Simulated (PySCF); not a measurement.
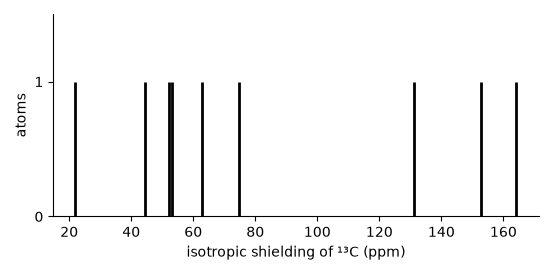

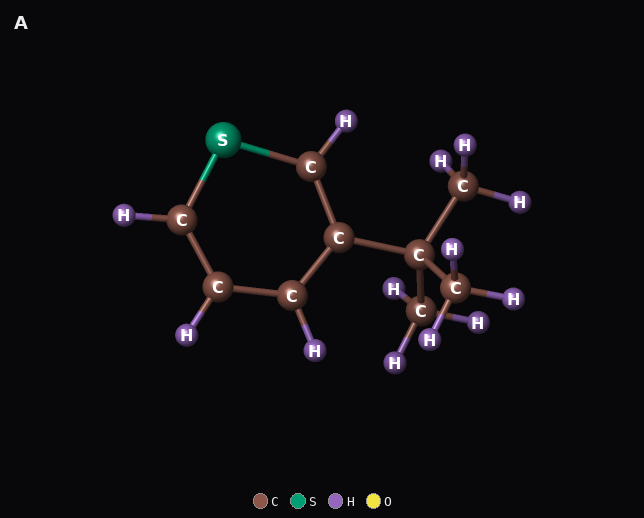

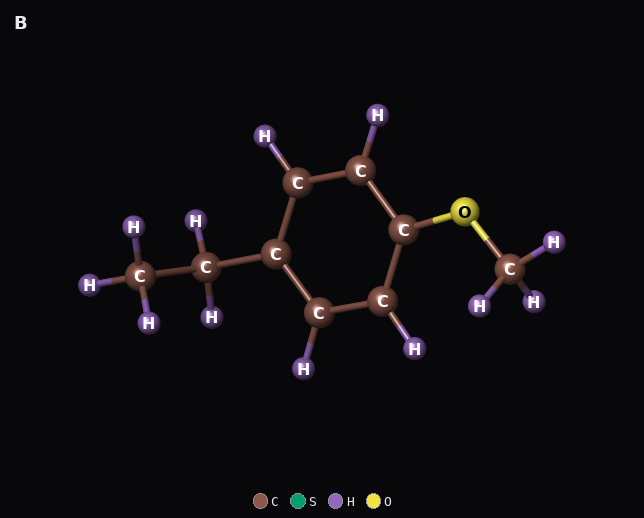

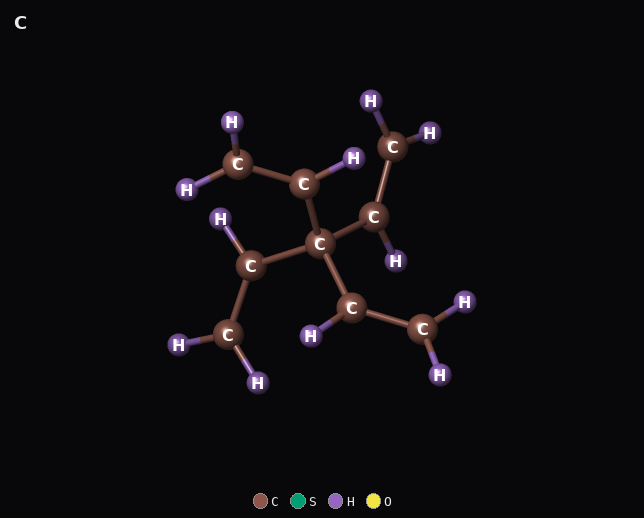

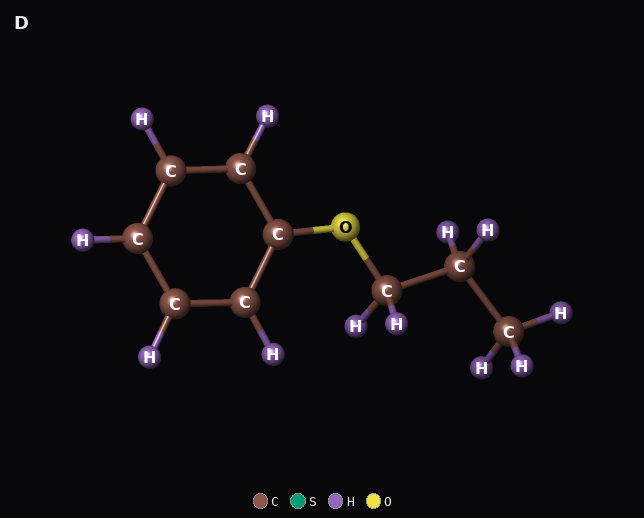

The sticks are computed shieldings of one of the molecules, for one fixed geometry (GFN2-xTB) with near-equal lines merged to their mean. Low shielding means a high chemical shift. Method: GIAO PBE0/pcSseg-1 NMR shielding, non-relativistic, gas phase (PySCF 2.14.0).

**Match the spectrum to a structure.**

B, `CCc1ccc(OC)cc1`. Its 9 C atoms give lines at 21.9, 44.5, 52.3, 53.2, 62.9, 74.6, 131.3, 152.6, 164.2 ppm.

Cost: 4 timed runs behind this (PBE0/pcSseg-1 NMR shielding; inputs of 21 to 23 atoms) needed 35 to 59 s of wall time each, on one thread (processor not recorded).
